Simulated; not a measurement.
C$_{2}$H$_{4}$AlNO

```xyz
9

N     0.8214    0.4707   -1.3694
C     0.2036    0.0924   -0.2311
C    -0.9232   -0.6744   -0.0271
Al   -0.4868   -0.3776    1.7540
O     0.8202    0.5182    0.9075
H     0.3495    0.3517   -2.2462
H     1.5284    1.1809   -1.3002
H    -1.5280   -1.0940   -0.8142
H    -0.6966   -0.5142    3.3097
```

Geometry: PBE0-D4/def2-TZVP.

The calculation used an electronic-structure code, RKS PBE0-D4/def2-TZVPP.

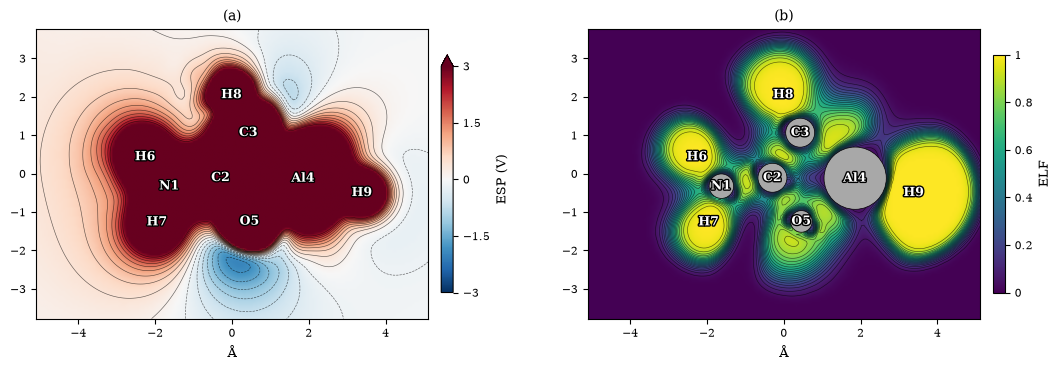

Figure 1. (a) molecular electrostatic potential; (b) ELF on the molecular plane. Grey discs cover the atomic cores in the ELF map.

Read the bonding off the picture.

Answer. Atoms in the plane: N, C, Al, O and H.
C–N (1.35 Å): the ELF peaks at about 0.90 between the atoms (a covalent bond).
C–O (1.36 Å): the ELF peaks at about 0.85 between the atoms (a shared but strongly polarised pair).
C–C (1.38 Å): the ELF peaks at about 0.90 between the atoms (a covalent bond).
Al–O (1.80 Å): the ELF peaks at about 0.85 in the valence shell of O, 0.6 Å from its nucleus, and is about 0.55 at the midpoint.
C–Al (1.86 Å): the ELF peaks at about 0.85 in the valence shell of C, 0.7 Å from its nucleus, and is about 0.70 at the midpoint.
The ELF also peaks beside O5, away from the bonds: lone-pair regions.
In this plane, outside the dense part of the molecule, the potential is most negative (−2.0 V) near O5.

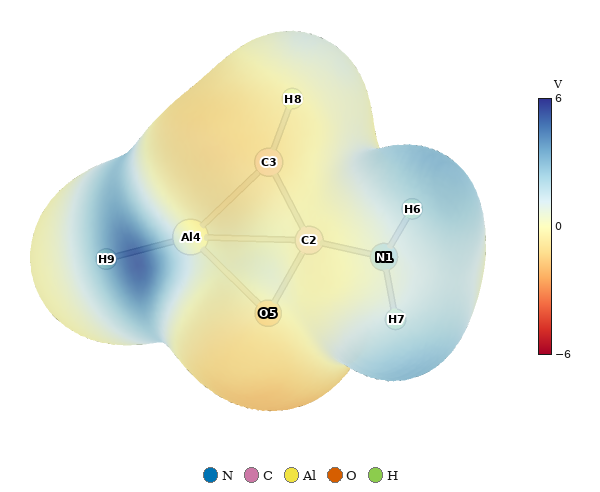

Figure 2. The molecular electrostatic potential painted on the density surface at 0.004 e/bohr³, seen at a tilt; red is negative and blue positive.

Which sites attract a positive test charge, and which a negative one?

Answer. A positive charge is drawn to the negative regions and a negative charge to the positive ones. The most negative region (about −1.7 V) lies over O5, the most positive (about +4.9 V) over Al4. O5 is a likely acceptor of a hydrogen bond.

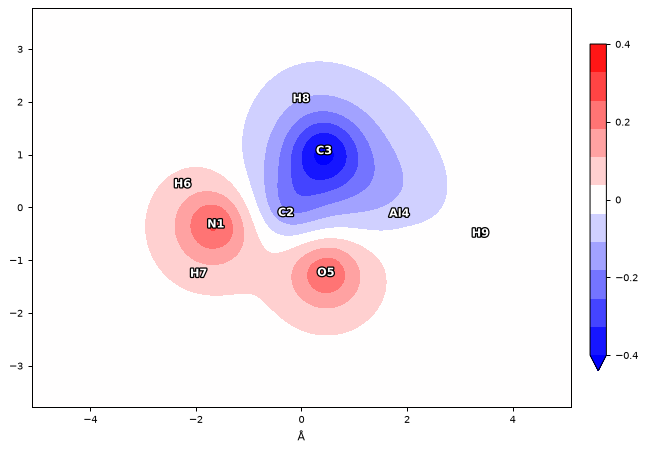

Figure 3. The HOMO on a plane 0.8 Å above the molecular plane (values in Å⁻³ᐟ²; the overall sign is arbitrary).

Describe this orbital and give its energy.

Answer. It lies mainly on C3 (about 45 %), O5 (about 15 %), C2 (about 15 %) and N1 (about 10 %). Its energy is −5.73 eV.

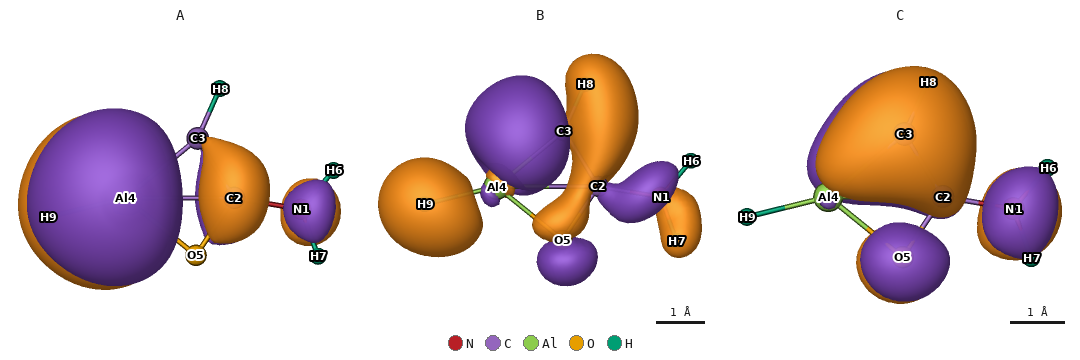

Figure 4. Three frontier orbitals at ±0.08 Å⁻³ᐟ² (orange and purple are the two phases), in no order.

Which picture is the HOMO−1, the HOMO and the LUMO?

Answer. B is the HOMO−1 (−7.93 eV). By Hirshfeld shares it lies mainly on C3 (about 45 %), Al4 (about 25 %), H9 (about 10 %) and C2 (about 10 %). C is the HOMO (−5.73 eV). Its weight (Hirshfeld) is mainly on C3 (about 45 %), O5 (about 15 %), C2 (about 15 %) and N1 (about 10 %). A is the LUMO (−0.74 eV). It lies mainly on Al4 (about 70 %), C2 (about 10 %) and H9 (about 5 %).

What is the HOMO–LUMO gap?

Answer. 4.99 eV between the orbital energies.

The PBE0-D4/def2-TZVPP single point behind this (9 atoms in its input) took 3.8 s of wall time on 2 threads of Arm Neoverse V1. Launch command: `dft run in.yaml --threads 2 --pin off --events-out ev --progress --plain --max-ram 4352MiB`. The host was shared, and the program was a development build.
